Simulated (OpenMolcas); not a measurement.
# Multiconfigurational calculation, with input and output: V²⁺ complex

V²⁺ with 6 ligands (F; octahedron, 2.014 Å), embedded in LiF by model potentials and point charges, whose field is part of the energies. Computed at this level: state-averaged SS-CASPT2, IPEA shift 0.25, sigma2 shift 0.3 hartree, closed shells 3s 3p of the metal and the valence shells of the ligands correlated, active space 3 electrons in the shell 3d, basis ANO-RCC-VTZP on the metal and ANO-RCC-VDZP on the ligands, DKH2 scalar Hamiltonian, spin-orbit coupling by RASSI with atomic mean-field integrals (OpenMolcas).

**Key numbers**

```tsv
quantity	value
outcome	converged
energy of the lowest spin-free term	−1550.09988 hartree
energy of the lowest spin-orbit level	−1550.09991 hartree
CASPT2 correlation energy	−1.5882 hartree
largest spread among components of a term	86.2 cm⁻¹
lowest reference weight	0.747
hardware	1 thread of Arm Neoverse V2, 24 GiB of memory available, shared host
wall time	2.6 min
peak memory	0.2 GiB
```

**Notes**

The components of ²E, which symmetry makes degenerate, are split by 86 cm⁻¹ in CASPT2, and those of 1 more by over 50 cm⁻¹. This is an artefact; the levels of such states rest on averages and are uncertain by about as much. Limits: the geometry is set by hand, with no relaxation.

**The input**
```
&GATEWAY
Basis set
V.ANO-RCC-VTZP.
V1 0.0 0.0 0.0 Angstrom
End of basis
Basis set
F.ANO-RCC-VDZP.
L1 2.014000 0.000000 0.000000 Angstrom
L2 0.000000 2.014000 0.000000 Angstrom
L3 0.000000 0.000000 2.014000 Angstrom
End of basis
Basis set
Li.EMB-AIMP.Seijo.0s.0s.ECP.LiF.
PseudoCharge
* 67 symmetry-unique lattice sites within 7.6 angstrom
End of basis
Basis set
F.EMB-AIMP.Seijo.0s.0s.ECP.LiF.
PseudoCharge
* 55 symmetry-unique lattice sites within 7.6 angstrom
End of basis
Symmetry
XYZ
AngMom=0.0 0.0 0.0
AMFI
RICD
XField
973 Angstrom 0
* Evjen-weighted lattice charges
&SEWARD
&RASSCF
FileOrb=start.orb
Symmetry=1
Spin=4
nActEl=3 0 0
Inactive=18 21
Ras2=5 0
CIRoot=10 10 1
SDav=10
CIMx=300
Iter=150 100
PrWF=0.3
OrbListing=Nothing
MaxOrb=0
LevShft=1.0
>>> COPY $Project.JobIph JOB001
&RASSCF
FileOrb=start.orb
Symmetry=1
Spin=2
nActEl=3 0 0
Inactive=18 21
Ras2=5 0
CIRoot=40 40 1
SDav=40
CIMx=300
Iter=150 100
PrWF=0.3
OrbListing=Nothing
MaxOrb=0
LevShft=1.0
>>> COPY $Project.JobIph JOB002
&RASSI
NrOfJobIphs=2 10 40
1 2 3 4 5 6 7 8 9 10
1 2 3 4 5 6 7 8 9 10 11 12 13 14 15 16 17 18 19 20 21 22 23 24 25 26 27
28 29 30 31 32 33 34 35 36 37 38 39 40
IphNames
JOB001
JOB002
EJob
SpinOrbit
DIPRint=1.0
SOCoupling=1000.0
Subsets=2
Property=9
'ANGMOM' 1 'ANGMOM' 2 'ANGMOM' 3 'MLTPL  1' 1 'MLTPL  1' 2 'MLTPL  1' 3
'AMFI' 1 'AMFI' 2 'AMFI' 3
SOProperty=3
'ANGMOM' 1 'ANGMOM' 2 'ANGMOM' 3
>>> COPY JOB001 $Project.JobIph
&CASPT2
Multistate=10 1 2 3 4 5 6 7 8 9 10
NoMult
Frozen=5 6
IPEA=0.25
Sig2=0.3
MaxIter=60
WThr=0.0 0.3 0.05
PrWF=0.5
NoMix
>>> COPY JOB002 $Project.JobIph
&CASPT2
Multistate=40 1 2 3 4 5 6 7 8 9 10 11 12 13 14 15 16 17 18 19 20 21 22
23 24 25 26 27 28 29 30 31 32 33 34 35 36 37 38 39 40
NoMult
Frozen=5 6
IPEA=0.25
Sig2=0.3
MaxIter=60
WThr=0.0 0.3 0.05
PrWF=0.5
NoMix
```

The file start.orb holds starting orbitals from an earlier step. A driver script formed the levels outside the program, from RASSI's spin-orbit matrix and the CASPT2 energies (for multi-state variants, the effective Hamiltonian), averaged over the components of each term or state. The log and the time are those of the CASPT2 step.

Run as:
```bash
OMP_NUM_THREADS=1 MOLCAS_MEM=2457 MOLCAS_PROJECT=a pymolcas a.inp > a.log  # once for each step of the input, in one work folder
```

**Log (extracts)**
```
--- CASPT2 ---
Orbital specifications:
      -----------------------

      Symmetry species                           1   2
                                                ag  au
      Frozen orbitals                            5   6
      Inactive orbitals                         13  15
      Active orbitals                            5   0
      Secondary orbitals                        49  50
      Deleted orbitals                           0   0
      Number of basis functions                 72  71
Type of calculation                        SS-CASPT2
      Fock operator                              state-specific
      IPEA shift                                 0.25
      Real shift                                 0.00
      Imaginary shift                            0.00
      Sigma^2 regularizer                        0.30
      The input orbitals will be transformed to quasi-canonical
Reference energy:       -1548.5116378498
      E2 (Non-variational):      -1.5882430232
      Shift correction:          -0.0000001600
      E2 (Variational):          -1.5882431832
      Total energy:           -1550.0998810330
      Residual norm:              0.0000002120
      Reference weight:           0.75174
      Contributions to the CASPT2 correlation energy
      Active & Virtual Only:         -0.0220652478
      One Inactive Excited:          -0.1769496419
      Two Inactive Excited:          -1.3892281335
Reference energy:       -1548.4449706557
      E2 (Non-variational):      -1.5820457692
      Shift correction:          -0.0000002399
      E2 (Variational):          -1.5820460091
      Total energy:           -1550.0270166648
      Residual norm:              0.0000005729
      Reference weight:           0.75360
      Contributions to the CASPT2 correlation energy
      Active & Virtual Only:         -0.0206056002
      One Inactive Excited:          -0.1788267622
      Two Inactive Excited:          -1.3826134068
::    CASPT2 Root  1     Total energy:  -1550.09988103
::    CASPT2 Root  2     Total energy:  -1550.02701666
::    CASPT2 Root  3     Total energy:  -1550.02690205
::    CASPT2 Root  4     Total energy:  -1550.02696162
::    CASPT2 Root  5     Total energy:  -1549.99657538
::    CASPT2 Root  6     Total energy:  -1549.99657102
::    CASPT2 Root  7     Total energy:  -1549.99656700
::    CASPT2 Root  8     Total energy:  -1549.94069992
::    CASPT2 Root  9     Total energy:  -1549.94069817
::    CASPT2 Root 10     Total energy:  -1549.94069771
--- CASPT2 ---
Orbital specifications:
      -----------------------

      Symmetry species                           1   2
                                                ag  au
      Frozen orbitals                            5   6
      Inactive orbitals                         13  15
      Active orbitals                            5   0
      Secondary orbitals                        49  50
      Deleted orbitals                           0   0
      Number of basis functions                 72  71
Type of calculation                        SS-CASPT2
      Fock operator                              state-specific
      IPEA shift                                 0.25
      Real shift                                 0.00
      Imaginary shift                            0.00
      Sigma^2 regularizer                        0.30
      The input orbitals will be transformed to quasi-canonical
Reference energy:       -1548.4358272439
      E2 (Non-variational):      -1.6055905465
      Shift correction:          -0.0000050883
      E2 (Variational):          -1.6055956348
      Total energy:           -1550.0414228786
      Residual norm:              0.0000001024
      Reference weight:           0.74804
      Contributions to the CASPT2 correlation energy
      Active & Virtual Only:         -0.0304911655
      One Inactive Excited:          -0.1817216572
      Two Inactive Excited:          -1.3933777238
Reference energy:       -1548.4358272438
      E2 (Non-variational):      -1.6051970485
      Shift correction:          -0.0000059729
      E2 (Variational):          -1.6052030214
      Total energy:           -1550.0410302652
      Residual norm:              0.0000000989
      Reference weight:           0.74813
      Contributions to the CASPT2 correlation energy
      Active & Virtual Only:         -0.0304908148
      One Inactive Excited:          -0.1813289772
      Two Inactive Excited:          -1.3933772564
::    CASPT2 Root  1     Total energy:  -1550.04142288
::    CASPT2 Root  2     Total energy:  -1550.04103027
::    CASPT2 Root  3     Total energy:  -1550.03761427
::    CASPT2 Root  4     Total energy:  -1550.03783847
::    CASPT2 Root  5     Total energy:  -1550.03783729
::    CASPT2 Root  6     Total energy:  -1550.01257096
::    CASPT2 Root  7     Total energy:  -1550.01250148
::    CASPT2 Root  8     Total energy:  -1550.01257265
::    CASPT2 Root  9     Total energy:  -1549.98352414
::    CASPT2 Root 10     Total energy:  -1549.96483136
::    CASPT2 Root 11     Total energy:  -1549.96482525
::    CASPT2 Root 12     Total energy:  -1549.96478535
::    CASPT2 Root 13     Total energy:  -1549.96489898
::    CASPT2 Root 14     Total energy:  -1549.96481449
::    CASPT2 Root 15     Total energy:  -1549.96488828
::    CASPT2 Root 16     Total energy:  -1549.96239254
::    CASPT2 Root 17     Total energy:  -1549.96226395
::    CASPT2 Root 18     Total energy:  -1549.94091397
::    CASPT2 Root 19     Total energy:  -1549.94091207
::    CASPT2 Root 20     Total energy:  -1549.94090623
::    CASPT2 Root 21     Total energy:  -1549.91686496
::    CASPT2 Root 22     Total energy:  -1549.91684176
::    CASPT2 Root 23     Total energy:  -1549.91687031
::    CASPT2 Root 24     Total energy:  -1549.91441460
::    CASPT2 Root 25     Total energy:  -1549.88812224
::    CASPT2 Root 26     Total energy:  -1549.88844667
::    CASPT2 Root 27     Total energy:  -1549.88842539
::    CASPT2 Root 28     Total energy:  -1549.88238837
::    CASPT2 Root 29     Total energy:  -1549.88239809
::    CASPT2 Root 30     Total energy:  -1549.88239814
```

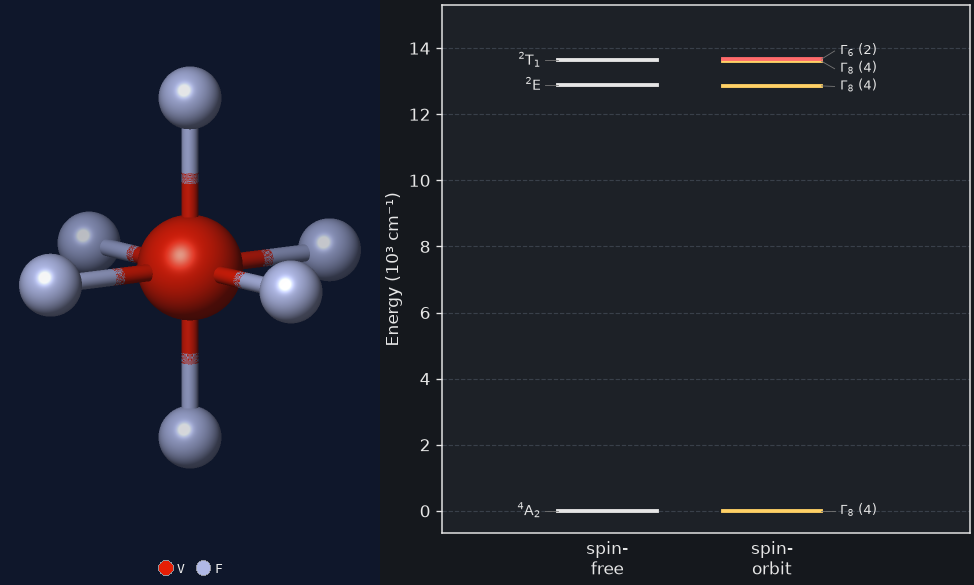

Figure 1. V²⁺ (3d³) as a dopant in LiF, a cluster with its 6 nearest F⁻ at 2.014 Å (octahedron) embedded in model potentials and point charges; the geometry was set, not optimised, and its levels. Labels give the representation in O, Td, D4 or D3 as the site allows (double group for half-integer spin) where it could be assigned and, in brackets, the degeneracy; spin-free states, where drawn, share the zero of the spin-orbit levels. The ground level is Γ₈, 4-fold degenerate, 100 % from states of spin multiplicity 4. The next level lies at 12,900 cm⁻¹ (Γ₈). The lowest spin-free state is ⁴A₂, from the free-ion F term.
